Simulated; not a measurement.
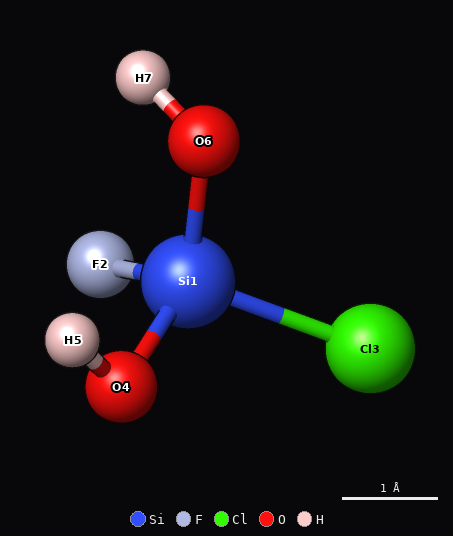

Starting structure of SiH$_{2}$O$_{2}$ClF. The picture is a ball-and-stick view, seen from a free direction.

The run prepares the start of a later molecular dynamics calculation, from a guessed geometry.

All numbers below come from an electronic-structure code, RKS B3LYP-D4/def2-SVP.

Input
```yaml
crystal:
  periodic: [false, false, false]
  atoms:
    - { symbol: Si, position_ang: [0.0, 0.0, 0.0] }
    - { symbol: F, position_ang: [0.0, 0.0, 1.59] }
    - { symbol: Cl, position_ang: [2.0086, 0.0, -0.7093] }
    - { symbol: O, position_ang: [-0.7913, 1.3709, -0.5594] }
    - { symbol: H, position_ang: [-1.7491, 1.1401, -0.7818] }
    - { symbol: O, position_ang: [-0.7913, -1.3709, -0.5594] }
    - { symbol: H, position_ang: [-1.2459, -1.8365, 0.2129] }
basis:
  gaussian: { orbitals: def2-SVP }
hamiltonian:
  xc: b3lyp
  dispersion: d4
relax:
  f_tol: 0.02
  max_steps: 40
output:
  orbitals: {}
```

Run as
```bash
dft run input.yaml --threads 1 --pin off --max-ram 2048MiB --backend cpu --events-out ev --progress --plain --runs-dir out
```

**What does the optimiser find from here?**

The atom that moves furthest after the best rigid fit is H7 (0.56 Å). Largest moves by element: H 0.56 Å, O 0.29 Å, Cl 0.23 Å, F 0.14 Å, Si 0.09 Å. Among the contacts that change: Si1–Cl3 2.130 → 2.045 Å, Si1–O4 1.679 → 1.632 Å, O6–H7 1.010 → 0.965 Å, O4–H5 1.010 → 0.965 Å. Bond angles that change, for instance: Si1–O6–H7 109.5° → 118.9°, Si1–O4–H5 109.5° → 117.2°, Cl3–Si1–O6 109.5° → 113.2°. Among other motions, groups turn about Si1–O6 by about 60°. Over 17 geometry steps the energy falls by 29.0 kJ/mol. The largest force component goes from 2.3 to 0.0021 eV/Å. Cost: 70 s on 1 thread of Arm Neoverse V1 (shared host), peak memory 0.18 GiB.

Step by step:

```json
{"step": "0", "E − E(0), kJ/mol": "0.00", "largest force component, eV/Å": "2.2512"}
{"step": "1", "E − E(0), kJ/mol": "-19.34", "largest force component, eV/Å": "1.1273"}
{"step": "2", "E − E(0), kJ/mol": "-23.45", "largest force component, eV/Å": "0.2864"}
{"step": "3", "E − E(0), kJ/mol": "-24.81", "largest force component, eV/Å": "0.1166"}
{"step": "4", "E − E(0), kJ/mol": "-25.48", "largest force component, eV/Å": "0.5719"}
{"step": "5", "E − E(0), kJ/mol": "-25.76", "largest force component, eV/Å": "0.7015"}
{"step": "6", "E − E(0), kJ/mol": "-25.91", "largest force component, eV/Å": "0.7795"}
{"step": "7", "E − E(0), kJ/mol": "-26.91", "largest force component, eV/Å": "0.7703"}
{"step": "8", "E − E(0), kJ/mol": "-27.91", "largest force component, eV/Å": "0.1043"}
{"step": "9", "E − E(0), kJ/mol": "-28.23", "largest force component, eV/Å": "0.2571"}
{"step": "10", "E − E(0), kJ/mol": "-28.46", "largest force component, eV/Å": "0.2121"}
{"step": "11", "E − E(0), kJ/mol": "-28.80", "largest force component, eV/Å": "0.1120"}
{"step": "12", "E − E(0), kJ/mol": "-28.93", "largest force component, eV/Å": "0.1137"}
{"step": "13", "E − E(0), kJ/mol": "-28.97", "largest force component, eV/Å": "0.0848"}
{"step": "14", "E − E(0), kJ/mol": "-28.97", "largest force component, eV/Å": "0.0415"}
{"step": "15", "E − E(0), kJ/mol": "-28.99", "largest force component, eV/Å": "0.0379"}
{"step": "16", "E − E(0), kJ/mol": "-29.00", "largest force component, eV/Å": "0.0221"}
{"step": "17", "E − E(0), kJ/mol": "-29.00", "largest force component, eV/Å": "0.0021"}
```

The structure at the end:

```xyz
7

Si   -0.0941    0.0126    0.0015
F    -0.0240    0.1345    1.6108
Cl    1.8403   -0.1472   -0.6433
O    -0.7503    1.3487   -0.6687
H    -1.7125    1.3818   -0.7348
O    -1.0145   -1.2877   -0.3894
H    -0.8138   -2.1391    0.0169
```

The end point in the same view:

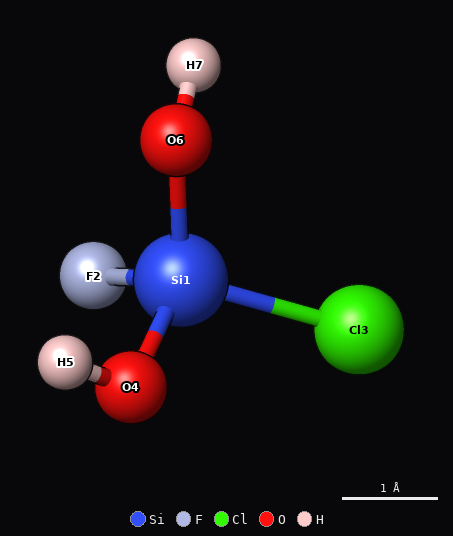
